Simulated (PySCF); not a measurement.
# MP2/6-31G(d,p) (spherical functions) run of C2H8BS− (SMILES [BH3-]SCC)

Aim: the vertical singlet–triplet gap of C2H8BS− at MP2/6-31G** (spherical functions), from 2 runs. The job is set up through a Python script.

The calculation is run with PySCF 2.14.0.

## (1) The structure to begin with

C2H8BS−: 12 atoms, total charge -1, spin state singlet. As SMILES, `[BH3-]SCC`. The shape is that of a GFN2-xTB optimisation. This is one conformer, not always the lowest.

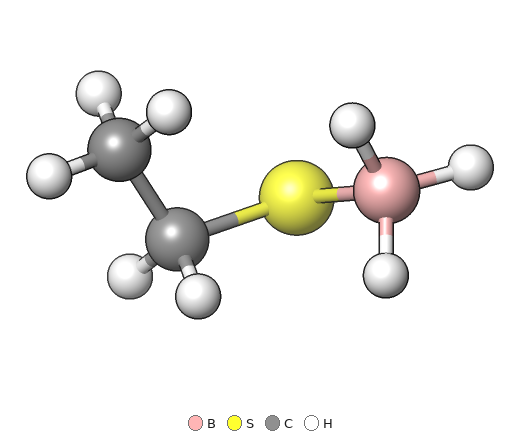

Viewed from a chosen angle; boron pink, sulfur yellow, carbon grey, hydrogen white.

## (2) The energy at MP2/6-31G(d,p) (spherical functions)

Contents of input.py:

```python
from pyscf import gto, scf, mp

mol = gto.M(
    atom='''
B      0.616145     3.662327    -0.013379
S     -0.198194     1.208102     2.620313
C     -1.459965    -1.336036     0.658362
C      0.619301    -2.941453    -0.499285
H     -1.326266     4.075837    -1.151032
H      1.388873     5.512879     1.056017
H      2.214589     2.742560    -1.369503
H     -2.679840    -2.486823     1.865216
H     -2.603438    -0.458259    -0.820160
H      1.851762    -1.743594    -1.627527
H      1.743008    -3.811956     0.988062
H     -0.165994    -4.423622    -1.707084
''',
    charge=-1,
    verbose=4,
    basis='6-31g**',
    unit='bohr',
    max_memory=1860,
)

hf = scf.RHF(mol)
hf.conv_tol = 1e-10
hf.kernel()
if not hf.converged:
    hf = hf.newton().run(hf.mo_coeff, hf.mo_occ)

pt = mp.MP2(hf, frozen=8).run()
etot = pt.e_tot
print('Final energy', etot)
```

Run with:

```sh
$ OMP_NUM_THREADS=1 python input.py
```

Output:

```text
PySCF version 2.14.0

[INPUT] num. atoms = 12
[INPUT] num. electrons = 42
[INPUT] charge = -1
[INPUT] spin (= nelec alpha-beta = 2S) = 0
[INPUT] symmetry False subgroup None
[INPUT] Mole.unit = bohr
[INPUT] Symbol           X                Y                Z      unit          X                Y                Z       unit  Magmom
[INPUT]  1 B      0.326049892622   1.938019987337  -0.007079861905 AA    0.616145000000   3.662327000000  -0.013379000000 Bohr   0.0
[INPUT]  2 S     -0.104879748141   0.639300046867   1.386609925077 AA   -0.198194000000   1.208102000000   2.620313000000 Bohr   0.0
[INPUT]  3 C     -0.772580206741  -0.706999804169   0.348390166936 AA   -1.459965000000  -1.336036000000   0.658362000000 Bohr   0.0
[INPUT]  4 C      0.327719975900  -1.556549894592  -0.264210243754 AA    0.619301000000  -2.941453000000  -0.499285000000 Bohr   0.0
[INPUT]  5 H     -0.701829742818   2.156840055825  -0.609099903440 AA   -1.326266000000   4.075837000000  -1.151032000000 Bohr   0.0
[INPUT]  6 H      0.734959940462   2.917289933359   0.558820130744 AA    1.388873000000   5.512879000000   1.056017000000 Bohr   0.0
[INPUT]  7 H      1.171910030354   1.451300251581  -0.724709777887 AA    2.214589000000   2.742560000000  -1.369503000000 Bohr   0.0
[INPUT]  8 H     -1.418110256912  -1.315970059192   0.987029800643 AA   -2.679840000000  -2.486823000000   1.865216000000 Bohr   0.0
[INPUT]  9 H     -1.377680059643  -0.242500219499  -0.434009981308 AA   -2.603438000000  -0.458259000000  -0.820160000000 Bohr   0.0
[INPUT] 10 H      0.979910250448  -0.922670209897  -0.861250198557 AA    1.851762000000  -1.743594000000  -1.627527000000 Bohr   0.0
[INPUT] 11 H      0.922360112051  -2.017200244230   0.522859893376 AA    1.743008000000  -3.811956000000   0.988062000000 Bohr   0.0
[INPUT] 12 H     -0.087840241949  -2.340879952124  -0.903349949926 AA   -0.165994000000  -4.423622000000  -1.707084000000 Bohr   0.0

nuclear repulsion = 158.159187743871
number of shells = 50
number of NR pGTOs = 188
number of NR cGTOs = 100
basis = 6-31g**
ecp = {}

******** <class 'pyscf.scf.hf.RHF'> ********
method = RHF
initial guess = minao
damping factor = 0
level_shift factor = 0
DIIS = <class 'pyscf.scf.diis.CDIIS'>
diis_start_cycle = 1
diis_space = 8
diis_damp = 0
SCF conv_tol = 1e-10
SCF conv_tol_grad = None
SCF max_cycles = 50
direct_scf = True
direct_scf_tol = 1e-13
Set gradient conv threshold to 1e-05
Initial guess from minao.
init E= -502.811483652424
  HOMO = -0.249082739384299  LUMO = 0.102112096244019  gap/eV = 9.55650
cycle= 1 E= -502.543007545459  delta_E= 0.268  |g|= 0.394  |ddm|= 2.76
  HOMO = -0.0671979135269956  LUMO = 0.367425667128051  gap/eV = 11.82671
cycle= 2 E= -502.598034985133  delta_E= -0.055  |g|= 0.16  |ddm|= 0.755
  HOMO = -0.115704022872729  LUMO = 0.381472800046621  gap/eV = 13.52887
cycle= 3 E= -502.605644978663  delta_E= -0.00761  |g|= 0.0465  |ddm|= 0.244
  HOMO = -0.117887521338631  LUMO = 0.380438199427217  gap/eV = 13.56013
cycle= 4 E= -502.606622875827  delta_E= -0.000978  |g|= 0.011  |ddm|= 0.0879
  HOMO = -0.115145227322845  LUMO = 0.382082247212245  gap/eV = 13.53025
cycle= 5 E= -502.606679109821  delta_E= -5.62e-05  |g|= 0.00333  |ddm|= 0.0235
  HOMO = -0.116046128590688  LUMO = 0.381811311770669  gap/eV = 13.54739
cycle= 6 E= -502.606688446082  delta_E= -9.34e-06  |g|= 0.00101  |ddm|= 0.0125
  HOMO = -0.116164078769092  LUMO = 0.381889812089916  gap/eV = 13.55274
cycle= 7 E= -502.606689283367  delta_E= -8.37e-07  |g|= 0.0002  |ddm|= 0.00384
  HOMO = -0.116193761294206  LUMO = 0.381904671496478  gap/eV = 13.55395
cycle= 8 E= -502.606689317263  delta_E= -3.39e-08  |g|= 3.77e-05  |ddm|= 0.000746
  HOMO = -0.116195141777443  LUMO = 0.381904143518194  gap/eV = 13.55397
cycle= 9 E= -502.606689318246  delta_E= -9.83e-10  |g|= 1.17e-05  |ddm|= 0.000119
  HOMO = -0.116194962072396  LUMO = 0.381905039506648  gap/eV = 13.55399
cycle= 10 E= -502.606689318324  delta_E= -7.79e-11  |g|= 3.42e-06  |ddm|= 3.46e-05
  HOMO = -0.116194782745269  LUMO = 0.381904968223372  gap/eV = 13.55398
Extra cycle  E= -502.606689318334  delta_E= -1.03e-11  |g|= 1.46e-06  |ddm|= 8.13e-06
converged SCF energy = -502.606689318334

******** <class 'pyscf.mp.mp2.RMP2'> ********
nocc = 13, nmo = 92
frozen orbitals 8
E(RMP2) = -503.141902798086  E_corr = -0.535213479752486
E(SCS-RMP2) = -503.148829940074  E_corr = -0.542140621739832
E_corr(same-spin) = -0.115517946880559
E_corr(oppo-spin) = -0.419695532871927
Final energy -503.1419027980864
```

It took 2.8 s on 1 thread of Arm Neoverse V2, shared host; peak memory 0.26 GiB.

## (3) The triplet at the same level

Contents of run.py:

```python
from pyscf import gto, mp

system = gto.M(
    atom='''
B      0.326050     1.938020    -0.007080
S     -0.104880     0.639300     1.386610
C     -0.772580    -0.707000     0.348390
C      0.327720    -1.556550    -0.264210
H     -0.701830     2.156840    -0.609100
H      0.734960     2.917290     0.558820
H      1.171910     1.451300    -0.724710
H     -1.418110    -1.315970     0.987030
H     -1.377680    -0.242500    -0.434010
H      0.979910    -0.922670    -0.861250
H      0.922360    -2.017200     0.522860
H     -0.087840    -2.340880    -0.903350
''',
    max_memory=1860,
    verbose=4,
    basis='6-31g**',
    spin=2,
    charge=-1,
)

mf = system.UHF()
mf.conv_tol = 1e-10
mf.kernel()
if not mf.converged:
    mf = mf.newton().run(mf.mo_coeff, mf.mo_occ)

pt = mp.MP2(mf, frozen=8).run()
energy = pt.e_tot
print('Final energy', energy)
```

Run with:

```sh
$ OMP_NUM_THREADS=1 python run.py
```

Output:

```text
PySCF version 2.14.0

[INPUT] num. atoms = 12
[INPUT] num. electrons = 42
[INPUT] charge = -1
[INPUT] spin (= nelec alpha-beta = 2S) = 2
[INPUT] symmetry False subgroup None
[INPUT] Mole.unit = angstrom
[INPUT] Symbol           X                Y                Z      unit          X                Y                Z       unit  Magmom
[INPUT]  1 B      0.326050000000   1.938020000000  -0.007080000000 AA    0.616145202914   3.662327023930  -0.013379260962 Bohr   0.0
[INPUT]  2 S     -0.104880000000   0.639300000000   1.386610000000 AA   -0.198194475944   1.208101911434   2.620313141583 Bohr   0.0
[INPUT]  3 C     -0.772580000000  -0.707000000000   0.348390000000 AA   -1.459964609316  -1.336036370067   0.658361684537 Bohr   0.0
[INPUT]  4 C      0.327720000000  -1.556550000000  -0.264210000000 AA    0.619301045542  -2.941453199192  -0.499284539371 Bohr   0.0
[INPUT]  5 H     -0.701830000000   2.156840000000  -0.609100000000 AA   -1.326266486003   4.075836894507  -1.151032182473 Bohr   0.0
[INPUT]  6 H      0.734960000000   2.917290000000   0.558820000000 AA    1.388873112510   5.512879125932   1.056016752929 Bohr   0.0
[INPUT]  7 H      1.171910000000   1.451300000000  -0.724710000000 AA    2.214588942639   2.742559524581  -1.369503419734 Bohr   0.0
[INPUT]  8 H     -1.418110000000  -1.315970000000   0.987030000000 AA   -2.679839514507  -2.486822888144   1.865216376729 Bohr   0.0
[INPUT]  9 H     -1.377680000000  -0.242500000000  -0.434010000000 AA   -2.603437887291  -0.458258585207  -0.820160035322 Bohr   0.0
[INPUT] 10 H      0.979910000000  -0.922670000000  -0.861250000000 AA    1.851761526723  -1.743593603352  -1.627526624782 Bohr   0.0
[INPUT] 11 H      0.922360000000  -2.017200000000   0.522860000000 AA    1.743007788254  -3.811955538473   0.988062201490 Bohr   0.0
[INPUT] 12 H     -0.087840000000  -2.340880000000  -0.903350000000 AA   -0.165993542782  -4.423622090472  -1.707084094626 Bohr   0.0

[... 27 lines left out ...]
[... the frontier-level lines of each cycle are left out ...]
[... 48 lines left out ...]
cycle= 13 E= -502.415677197496  delta_E= -7.81e-08  |g|= 6.81e-05  |ddm|= 0.000981
cycle= 14 E= -502.415677237332  delta_E= -3.98e-08  |g|= 4.33e-05  |ddm|= 0.000832
cycle= 15 E= -502.41567725341  delta_E= -1.61e-08  |g|= 2.43e-05  |ddm|= 0.000596
cycle= 16 E= -502.415677258049  delta_E= -4.64e-09  |g|= 1.18e-05  |ddm|= 0.00036
cycle= 17 E= -502.4156772587  delta_E= -6.5e-10  |g|= 6.6e-06  |ddm|= 0.000101
cycle= 18 E= -502.415677258935  delta_E= -2.35e-10  |g|= 3.75e-06  |ddm|= 0.000133
cycle= 19 E= -502.415677259013  delta_E= -7.78e-11  |g|= 1.81e-06  |ddm|= 0.000115
Extra cycle  E= -502.415677259019  delta_E= -6.48e-12  |g|= 1.35e-06  |ddm|= 2.48e-05
converged SCF energy = -502.415677259019  <S^2> = 2.020307  2S+1 = 3.0135076

******** <class 'pyscf.mp.ump2.UMP2'> ********
nocc = (np.int64(14), np.int64(12)), nmo = (92, 92)
frozen orbitals 8
E(UMP2) = -502.935843690239  E_corr = -0.520166431219795
E(SCS-UMP2) = -502.941113850802  E_corr = -0.525436591783321
E_corr(same-spin) = -0.113957452708192
E_corr(oppo-spin) = -0.406208978511603
Final energy -502.935843690239
```

Run time: 5.4 s. Hardware: 1 thread of Arm Neoverse V2, shared host; peak memory 0.28 GiB.

## (4) Summary of results

At MP2/6-31G** (spherical functions), 8 core orbitals frozen:

| quantity | value |
| --- | --- |
| singlet: total energy | -503.14190 Eh |
| singlet: HOMO energy (Hartree–Fock orbitals) | -3.16 eV |
| singlet: LUMO energy (Hartree–Fock orbitals) | 10.39 eV |
| singlet: HOMO–LUMO gap (to an unbound level, set by the basis) | 13.55 eV |
| singlet: correlation energy (8 core orbitals frozen) | -535.2 mEh |
| triplet: total energy | -502.93584 Eh |
| triplet: HOMO energy (Hartree–Fock orbitals) (highest over α and β) | 2.30 eV |
| triplet: LUMO energy (Hartree–Fock orbitals) (lowest over α and β) | 6.24 eV |
| triplet: correlation energy (8 core orbitals frozen) | -520.2 mEh |
| triplet: ⟨S²⟩ of the reference determinant | 2.020 |
| vertical energy of the triplet above the singlet | 5.607 eV |

**Reading.** At this shape the triplet lies 5.61 eV (129 kcal/mol) above the singlet. For an anion a state so high probably lies above electron detachment. Mulliken charges (singlet) of the mean-field density run from -0.33 on C3 to +0.14 on H10; they depend strongly on the basis. The HOMO (triplet) lies at positive energy, 2.30 eV: the electron is unbound at this level or held by a compact basis; values depend on the basis.
